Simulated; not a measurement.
**Run report: Hs⁺, atomic calculation**

- system: the Hs⁺ ion in the configuration [Rn] 5f14 6d5 7s2 (6d3/2: 4, 6d5/2: 1).
- method: Dirac Kohn-Sham, relativistic LDA (MacDonald-Vosko exchange, VWN5 correlation), spin-unpolarised, spherical densities, finite nucleus (the in-house radial solver)

Output:
```
1s1/2   1   2.0000       -6319.04719344
2s1/2   1   2.0000       -1262.02529894
2p1/2   1   2.0000       -1227.04267966
2p3/2   1   4.0000        -908.68173502
3s1/2   1   2.0000        -334.94880254
3p1/2   1   2.0000        -318.21263487
3p3/2   1   4.0000        -241.75781195
3d3/2   1   4.0000        -215.73032555
3d5/2   1   6.0000        -201.95434043
4s1/2   1   2.0000         -93.66977650
4p1/2   1   2.0000         -85.60883406
4p3/2   1   4.0000         -64.12459857
4d3/2   1   4.0000         -51.56117001
4d5/2   1   6.0000         -47.93147488
4f5/2   1   6.0000         -31.30897959
4f7/2   1   8.0000         -30.25293440
5s1/2   1   2.0000         -23.45839614
5p1/2   1   2.0000         -19.93556740
5p3/2   1   4.0000         -13.94295164
5d3/2   1   4.0000          -8.81149359
5d5/2   1   6.0000          -7.94070007
5f5/2   1   6.0000          -1.99842463
5f7/2   1   8.0000          -1.83315401
6s1/2   1   2.0000          -4.13169259
6p1/2   1   2.0000          -2.94730000
6p3/2   1   4.0000          -1.83851322
6d3/2   1   4.0000          -0.56224942
6d5/2   1   1.0000          -0.48499984
7s1/2   1   2.0000          -0.57385313
7p1/2   1   0.0000          -0.34776519
7p3/2   1   0.0000          -0.24665210
6f5/2   1   0.0000          -0.03395735
6f7/2   1   0.0000          -0.03394159
Etot -42712.92737167134
Ekin 58268.523540313094
Encl -115896.42344305848
Eh 15417.917486991835
Exc -502.9449559177941
err 1.2071832783605952e-08
it 15
```

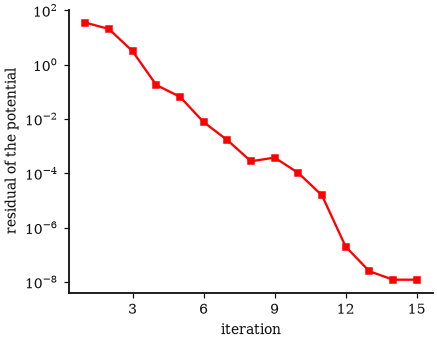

Figure 1. Convergence: residual of the potential against the iteration. The residual falls almost steadily, with no more than small rises or pauses. It goes from 35 to 1.2×10⁻⁸ in 15 steps.

Orbitals:

```csv
orbital,occupation,energy (eV),⟨r⟩ (bohr),outer maximum (bohr)
1s,2,−171950.0,0.01059,0.00586
2s,2,−34341.5,0.04345,0.0374
2p1/2,2,−33389.5,0.03412,0.0250
2p3/2,4,−24726.5,0.04671,0.0363
3s,2,−9114.4,0.1144,0.107
3p1/2,2,−8659.0,0.1062,0.0976
3p3/2,4,−6578.6,0.1286,0.119
3d3/2,4,−5870.3,0.1097,0.0905
3d5/2,6,−5495.5,0.1160,0.0960
4s,2,−2548.9,0.2457,0.237
4p1/2,2,−2329.5,0.2415,0.231
4p3/2,4,−1744.9,0.2831,0.271
4d3/2,4,−1403.1,0.2747,0.257
4d5/2,6,−1304.3,0.2860,0.268
4f5/2,6,−851.961,0.2657,0.220
4f7/2,8,−823.224,0.2710,0.224
5s,2,−638.335,0.4895,0.473
5p1/2,2,−542.474,0.4993,0.479
5p3/2,4,−379.407,0.5835,0.557
5d3/2,4,−239.773,0.6231,0.579
5d5/2,6,−216.077,0.6497,0.602
6s,2,−112.429,1.032,0.959
6p1/2,2,−80.200,1.116,1.02
5f5/2,6,−54.380,0.7931,0.665
6p3/2,4,−50.028,1.364,1.22
5f7/2,8,−49.883,0.8139,0.678
7s,2,−15.615,2.628,2.30
6d3/2,4,−15.300,1.894,1.53
6d5/2,1,−13.198,2.036,1.63
7p1/2,0,−9.463,3.190,2.73
7p3/2,0,−6.712,3.950,3.41
6f5/2,0,−0.924,14.92,13.1
6f7/2,0,−0.924,14.94,13.1
```

Slater integrals of the outer shells (hartree):

```tsv
integral	value
F0(6d5/2,6d5/2)	0.4450
F2(6d5/2,6d5/2)	0.2333
F4(6d5/2,6d5/2)	0.1545
F0(6d5/2,6d3/2)	0.4606
F2(6d5/2,6d3/2)	0.2410
F4(6d5/2,6d3/2)	0.1596
G0(6d5/2,6d3/2)	0.4561
G2(6d5/2,6d3/2)	0.2399
```

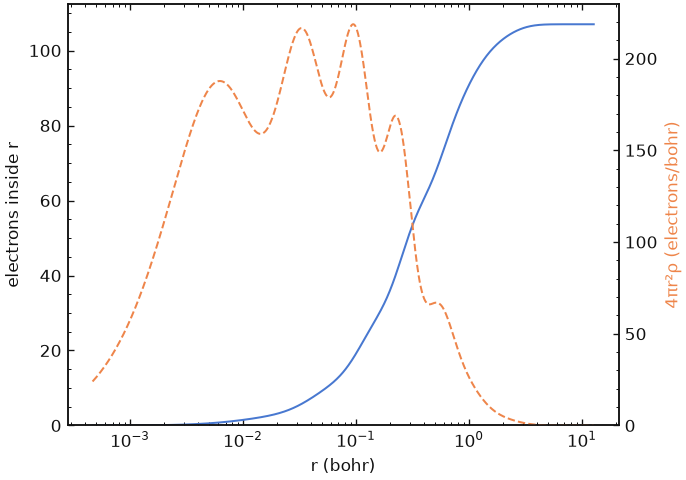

Figure 2. The number of electrons inside radius r (solid) and the radial density 4πr²ρ (dashed). The count levels off at 107 electrons. Half of them lie within 0.317 bohr, 90 % within 1.27 bohr and 99 % within 2.99 bohr. The radial density has minima at 0.0143, 0.0579, 0.163 and 0.449 bohr, where the count stands at 2.2, 10.7, 30.3 and 63.8; these part the shells that the density resolves.

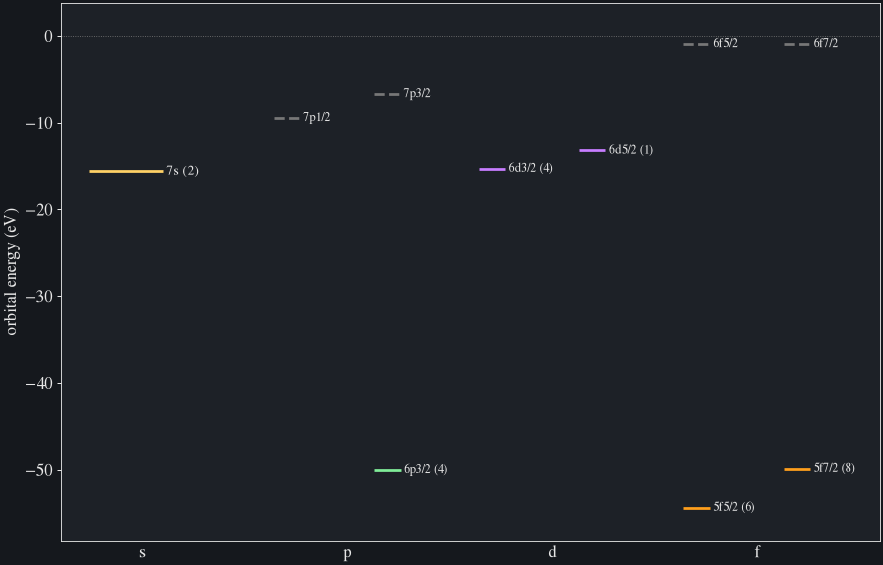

Figure 3. The outer levels are drawn by angular momentum (occupations in brackets, the lower j at the left of each column, empty levels dashed). The highest occupied level is 6d5/2 at −13.2 eV. The highest 3 occupied levels, from the top down, are 6d5/2 (−13.2 eV), 6d3/2 (−15.3 eV), 7s (−15.6 eV). The lowest empty level drawn is 7p1/2 at −9.46 eV. Spin-orbit splittings: 6f 0.000429 eV, 7p 2.75 eV, 6d 2.10 eV, 5f 4.50 eV.

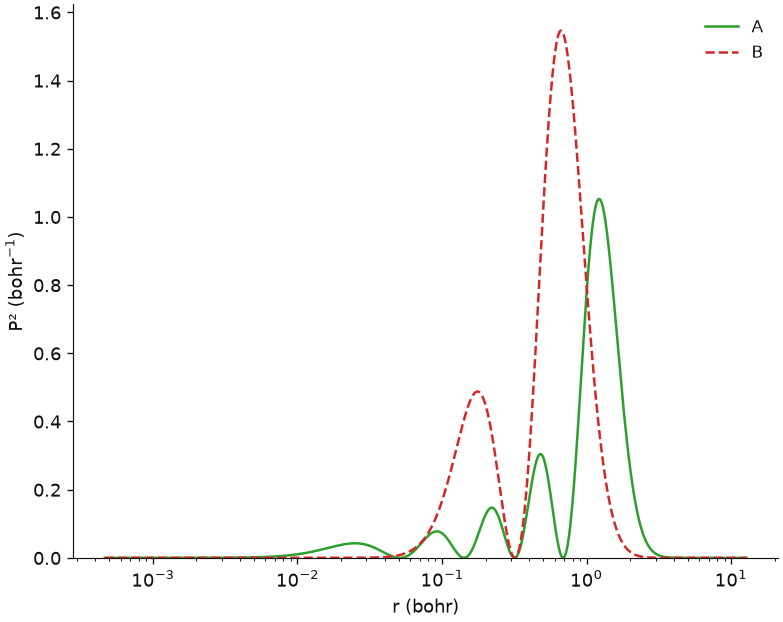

Figure 4. The radial probability densities P² (large components) of 5f5/2 and 6p3/2. A is 6p3/2; B is 5f5/2. 5f5/2: outer maximum at 0.665 bohr, ⟨r⟩ = 0.793 bohr, 1 node, eigenvalue −54.4 eV; 6p3/2: outer maximum at 1.22 bohr, ⟨r⟩ = 1.36 bohr, 4 nodes, eigenvalue −50.0 eV.

The input:
```
Z 108
configuration [Rn] 5f14 6d5 7s2 7p0 6f0
relativity Dirac
functional lda_x_rel,vwn5
spin unpolarised
j_filling energy
nucleus finite rms 5.9666 fm
c 137.035999084
```

Energies in input and log are in hartree, lengths in bohr (the nuclear radius in fm).

Launched within a batch (the task file carries these settings):
```bash
python <driver script> task.json out
```

Results in brief:

- outcome: converged
- total energy: −42712.9274 hartree
- kinetic energy: 58268.5235 hartree
- electron–nucleus energy: −115896.4234 hartree
- Hartree energy: 15417.9175 hartree
- exchange–correlation energy: −502.944956 hartree
- radius at density 0.001 e/bohr³: 4.30 bohr
- SCF iterations: 15
- hardware: 1 thread of Intel Xeon @ 2.90GHz, 163 GiB of memory available, shared host

The run behind this took 0.25 s of wall time on one thread of Intel Xeon Platinum 8375C. The machine was shared with other jobs.
